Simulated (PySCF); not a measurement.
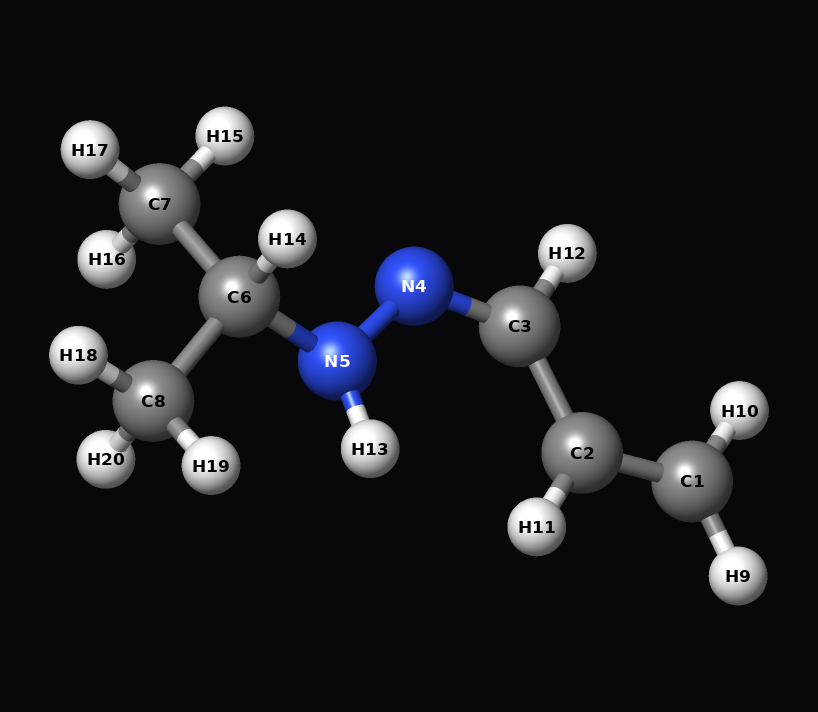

Every bond is drawn as one stick. The computed structure is the end point of a GFN2-xTB optimisation. No frequency run is at hand to confirm it as a minimum. Computed with PBE0/pcSseg-1 (PySCF 2.14.0).

### Which bond between heavy atoms has the lowest Mayer bond order?

N5–C6, 0.90, at 1.451 Å.

List the Mayer bond orders of C1–C2, C2–C3, C3–N4, N4–N5, N5–C6, C6–C7, C6–C8 (bonds between heavy atoms, one of each equivalent set).

```csv
bond,Mayer order,length (Å)
C1–C2,1.91,1.332
C2–C3,1.07,1.444
C3–N4,1.77,1.280
N4–N5,1.11,1.324
N5–C6,0.90,1.451
C6–C7,1.03,1.526
C6–C8,1.04,1.524
```

The PBE0/pcSseg-1 NMR shielding run behind this (20 atoms in its input) needed 31 s on one thread of Arm Neoverse V2, with a peak memory of 0.82 GiB. The host was shared, so the time is rough.
